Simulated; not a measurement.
# Zr3Ti2B10: gaps at several levels of theory

Aim: the gap, band edges and levels at named points of Zr3Ti2B10.

Method: DFT PBEsol, scalar-relativistic, plane waves, PAW.

That is the level of the relaxation; later steps name their own.

**1. Starting point**

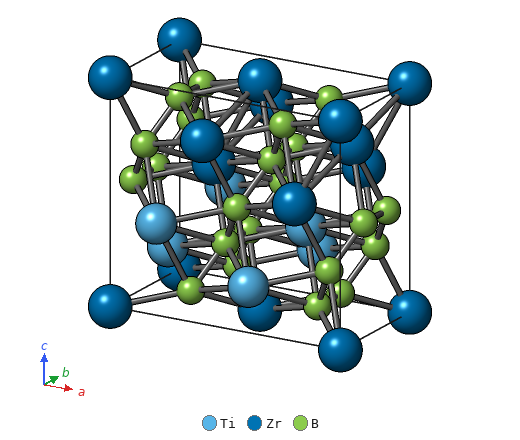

The starting structure, seen slightly off an axis (titanium blue, zirconium blue, boron green). Atoms on the faces are drawn again on the opposite ones. The cell drawn here is the conventional one.

Structure file:

```
Ti Zr B
1.0
     1.54787   -2.68100    3.45025
     1.54787    2.68100    3.45025
    -6.19150    0.00000    3.45025
Ti Zr B
2 3 10
Direct
  0.20000 0.20000 0.60000
  0.60000 0.60000 0.80000
  0.00000 0.00000 0.00000
  0.40000 0.40000 0.20000
  0.80000 0.80000 0.40000
  0.06667 0.73333 0.70000
  0.46667 0.13333 0.90000
  0.86667 0.53333 0.10000
  0.26667 0.93333 0.30000
  0.66667 0.33333 0.50000
  0.33333 0.66667 0.50000
  0.73333 0.06667 0.70000
  0.13333 0.46667 0.90000
  0.53333 0.86667 0.10000
  0.93333 0.26667 0.30000
```

**2. A first look at the start**

Input file input.yaml:

```yaml
crystal:
  lattice:
    - [1.5478744, -2.6809971, 3.45024621]
    - [1.5478744, 2.6809971, 3.45024621]
    - [-6.19149758, 0.0, 3.45024621]
  atoms:
    - { symbol: Ti, position: [0.2, 0.2, 0.6] }
    - { symbol: Ti, position: [0.6, 0.6, 0.8] }
    - { symbol: Zr, position: [0.0, 0.0, 0.0] }
    - { symbol: Zr, position: [0.4, 0.4, 0.2] }
    - { symbol: Zr, position: [0.8, 0.8, 0.4] }
    - { symbol: B, position: [0.06666667, 0.73333333, 0.7] }
    - { symbol: B, position: [0.46666667, 0.13333333, 0.9] }
    - { symbol: B, position: [0.86666667, 0.53333333, 0.1] }
    - { symbol: B, position: [0.26666667, 0.93333333, 0.3] }
    - { symbol: B, position: [0.66666667, 0.33333333, 0.5] }
    - { symbol: B, position: [0.33333333, 0.66666667, 0.5] }
    - { symbol: B, position: [0.73333333, 0.06666667, 0.7] }
    - { symbol: B, position: [0.13333333, 0.46666667, 0.9] }
    - { symbol: B, position: [0.53333333, 0.86666667, 0.1] }
    - { symbol: B, position: [0.93333333, 0.26666667, 0.3] }
basis:
  ecutwfc: 420
kpoints:
  mp_grid: { grid: [4, 4, 4] }
hamiltonian:
  xc: pbesol
scf:
  occupations: { method: gaussian, width: 0.1 }
output:
  forces: true
  stress: true
  eigenvalues: true
```

Run with:

```console
dft run input.yaml --threads 4 --pin off --max-ram 10240MiB --backend cpu --events-out ev --progress --plain --runs-dir out
```

Standard output, shortened:

```text
Warning: RAYON_NUM_THREADS=4 ignored (pool sized by the plan → 4); use --threads N
[...]
Pseudopotentials: kind: paw
Pseudopotential: Ti, paw, valence charge 12, recommended cutoff 420 eV (normal), Ti.paw
Pseudopotential: Zr, paw, valence charge 12, recommended cutoff 420 eV (normal), Zr.paw
Pseudopotential: B, paw, valence charge 3, recommended cutoff 420 eV (normal), B.paw
Functional definition: PBEsol
[...]
Crystal: 15 atoms, lattice volume = 143.180 Å³
Basis set: ecut = 420 eV, 2805 PW (Γ), exchange–correlation on 64×64×96 points (8 copies of the dense FFT grid, shifted against one another)
Bands: 60, of which v1, the nominal top of the filled ones, is band 45 counted from 1 (44 counted from 0)
[...]
Entropy (-TS):   -0.010252 eV (-0.683 meV/atom)
Fermi energy:    15.523924 eV
[...]
--- Forces (eV/Å), atoms counted from 1 ---
  atom   1  Ti    -0.23904724     0.00000000    -0.02983411
  atom   2  Ti     0.23904724    -0.00000000     0.02983411
  atom   3  Zr     0.65930690     0.00000000    -0.03294561
  atom   4  Zr     0.00000000     0.00000000     0.00000000
  atom   5  Zr    -0.65930690    -0.00000000     0.03294561
  atom   6  B      0.00000000    -0.31910260     0.00000000
  atom   7  B      0.59824708     0.00203458    -0.28397314
  atom   8  B      0.29466348     0.13964232    -0.25391461
[...]
--- Stress (GPa, compression-positive) ---
       -0.338541       0.000000      -0.074304
        0.000000       0.895803      -0.000000
       -0.074304      -0.000000      -5.418362
  P = ⅓ Tr σ = -1.6204 GPa (-16.204 kbar)
--- Band table (eV; the first three rows and the last of 24) ---
[...]
```

Wall time 1.9 s (4 threads of Intel Xeon 6975P-C (Granite Rapids), shared host); peak memory 0.68 GiB.

From the probe: pressure -1.6 GPa, largest force 0.66 eV/Å, gap on this mesh none (metal). Stress or forces are large, so a loose relaxation on a coarse mesh comes first.

(Continued in part 2 of 4.)
